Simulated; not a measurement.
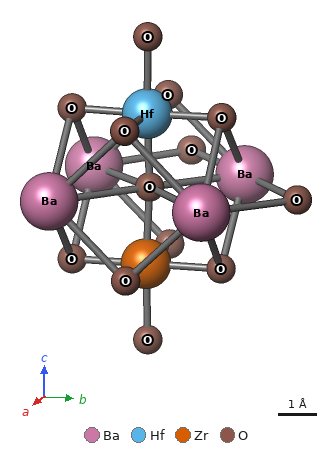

Starting structure of solid Ba$_{8}$Hf$_{5}$Zr$_{3}$O$_{24}$ (a generated structure, set up in P1). A ball-and-stick model of the atoms within 4.2 Å of the atom that moves most (axes of the cell of the calculation), seen slightly off an axis.

Computed with DFT, PBEsol, PAW, plane waves.

Input file:
```yaml
crystal:
  lattice:
    - [8.332961, 0.000000, 0.000000]
    - [0.000000, 8.332961, 0.000000]
    - [0.000000, 0.000000, 8.332961]
  atoms:
    - { symbol: Ba, position: [0.998481, 0.997194, 0.004180] }
    - { symbol: Ba, position: [0.001946, 0.998885, 0.499128] }
    - { symbol: Ba, position: [0.998963, 0.500396, 0.998869] }
    - { symbol: Ba, position: [0.999668, 0.505441, 0.498642] }
    - { symbol: Ba, position: [0.499557, 0.001516, 0.999313] }
    - { symbol: Ba, position: [0.502630, 0.001052, 0.494752] }
    - { symbol: Ba, position: [0.498321, 0.495049, 0.003650] }
    - { symbol: Ba, position: [0.497563, 0.501741, 0.500658] }
    - { symbol: Hf, position: [0.248254, 0.252705, 0.250488] }
    - { symbol: Hf, position: [0.252363, 0.752345, 0.754013] }
    - { symbol: Hf, position: [0.745164, 0.250199, 0.744105] }
    - { symbol: Hf, position: [0.751128, 0.753072, 0.245631] }
    - { symbol: Hf, position: [0.751058, 0.750915, 0.751963] }
    - { symbol: Zr, position: [0.251130, 0.246580, 0.748633] }
    - { symbol: Zr, position: [0.255967, 0.748603, 0.249625] }
    - { symbol: Zr, position: [0.756790, 0.249296, 0.251544] }
    - { symbol: O, position: [0.249227, 0.250365, 0.002209] }
    - { symbol: O, position: [0.250168, 0.251606, 0.502214] }
    - { symbol: O, position: [0.245723, 0.748388, 0.998453] }
    - { symbol: O, position: [0.249412, 0.751526, 0.497767] }
    - { symbol: O, position: [0.753602, 0.254528, 0.000131] }
    - { symbol: O, position: [0.741268, 0.256926, 0.501610] }
    - { symbol: O, position: [0.753737, 0.748447, 0.999388] }
    - { symbol: O, position: [0.747674, 0.751483, 0.496064] }
    - { symbol: O, position: [0.995004, 0.251787, 0.253131] }
    - { symbol: O, position: [0.997930, 0.249570, 0.747919] }
    - { symbol: O, position: [0.001354, 0.752556, 0.249845] }
    - { symbol: O, position: [0.001728, 0.751720, 0.751900] }
    - { symbol: O, position: [0.494051, 0.250843, 0.252006] }
    - { symbol: O, position: [0.501653, 0.248354, 0.746460] }
    - { symbol: O, position: [0.497123, 0.749326, 0.247021] }
    - { symbol: O, position: [0.495726, 0.750949, 0.748592] }
    - { symbol: O, position: [0.250488, 0.000048, 0.249347] }
    - { symbol: O, position: [0.247376, 0.002901, 0.750358] }
    - { symbol: O, position: [0.247982, 0.501205, 0.250525] }
    - { symbol: O, position: [0.253016, 0.497378, 0.748659] }
    - { symbol: O, position: [0.748575, 0.001198, 0.247732] }
    - { symbol: O, position: [0.749049, 0.001041, 0.745747] }
    - { symbol: O, position: [0.749225, 0.497450, 0.250653] }
    - { symbol: O, position: [0.751597, 0.500506, 0.750544] }
  symmetry: { detect: false }
kpoints:
  mp_grid: { grid: [1, 1, 1], shift: [0.25, 0.25, 0.25] }
hamiltonian:
  xc: pbesol
scf:
  occupations: { method: fermi_dirac, width: 0.01 }
relax:
  f_tol: 0.03
  max_steps: 80
  escape_saddle: false
  adjacent_minimum: "off"
  cell: { fix: [shape] }
output:
  forces: true
  eigenvalues: true
  populations: true
```

Command:
```bash
dft run in.yaml --threads 8 --pin off --max-ram 118750MiB --runs-dir r --events-out ev --progress --plain --backend cuda --devices 0,
```

> Where does the relaxation end?

The atom that moves furthest relative to the cell is O22 (0.073 Å roughly along [3 −3 −1]). Largest moves by element: O 0.073 Å, Zr 0.063 Å, Ba 0.061 Å, Hf 0.061 Å. The drawn cell changes as follows: a = b = c 8.333 → 8.331 Å (0.0 %); the volume changes by −0.1 %. Some distances before and after: Zr16–O25 1.985 → 2.087 Å, Zr16–O29 2.189 → 2.091 Å, Ba2–O22 3.057 → 2.964 Å, Hf11–O21 2.135 → 2.076 Å. Bond angles that change, for instance: O21–Zr16–O22 174.8° → 179.8°, Hf11–O22–Zr16 174.4° → 179.0°, Ba2–O22–Zr16 85.9° → 89.5°. The space group stays P1 (No. 1). The energy falls by 9.6 meV per atom in 2 geometry steps. Largest force component: 1.5 eV/Å at the start, 0.022 eV/Å at the end. The pressure goes from 0.25 to 0.04 GPa.

Step by step:

```csv
step,"E − E(0), meV/atom","largest force component, eV/Å","pressure, GPa"
0,0.00,1.5159,0.25
1,-9.65,0.0221,0.05
2,-9.65,0.0221,0.04
```

Final geometry:

```
Ba Hf Zr O
1.0
     8.33127    0.00000    0.00000
     0.00000    8.33127    0.00000
     0.00000    0.00000    8.33127
Ba Hf Zr O
8 5 3 24
Cartesian
  0.0011 0.0021 8.3282
  0.0021 0.0057 4.1630
  0.0037 4.1716 8.3272
  0.0020 4.1716 4.1621
  4.1693 0.0018 8.3244
  4.1717 0.0043 4.1635
  4.1701 4.1716 8.3274
  4.1680 4.1723 4.1639
  2.0804 2.0873 2.0800
  2.0810 6.2534 6.2447
  6.2482 2.0887 6.2450
  6.2473 6.2542 2.0799
  6.2479 6.2532 6.2449
  2.0824 2.0877 6.2459
  2.0812 6.2530 2.0796
  6.2456 2.0886 2.0793
  2.0650 2.0923 0.0021
  2.0866 2.0828 4.1566
  2.0720 6.2478 8.3219
  2.0764 6.2574 4.1691
  6.2527 2.0865 8.3210
  6.2300 2.0937 4.1682
  6.2442 6.2586 8.3267
  6.2397 6.2524 4.1626
  0.0017 2.0815 2.0898
  8.3200 2.0913 6.2327
  8.3197 6.2592 2.0800
  8.3256 6.2526 6.2430
  4.1547 2.0939 2.0689
  4.1674 2.0861 6.2543
  4.1677 6.2452 2.0756
  4.1617 6.2560 6.2466
  2.0785 0.0098 2.0760
  2.0731 8.3288 6.2513
  2.0661 4.1646 2.0850
  2.0780 4.1769 6.2413
  6.2334 8.3307 2.0843
  6.2416 0.0055 6.2417
  6.2449 4.1780 2.0761
  6.2386 4.1729 6.2479
```

The end point in the same view:

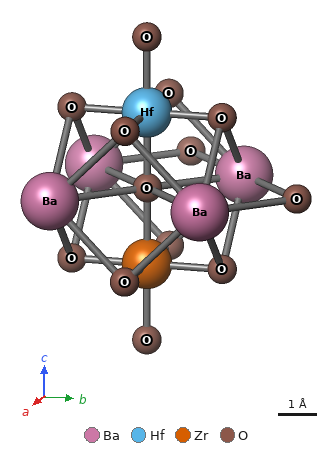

The run behind this (40 atoms in its input) took 5.7 s of wall time on one NVIDIA GB300 GPU, with 8 threads of Arm Neoverse V2. The host was shared with other jobs. The program was a development build.
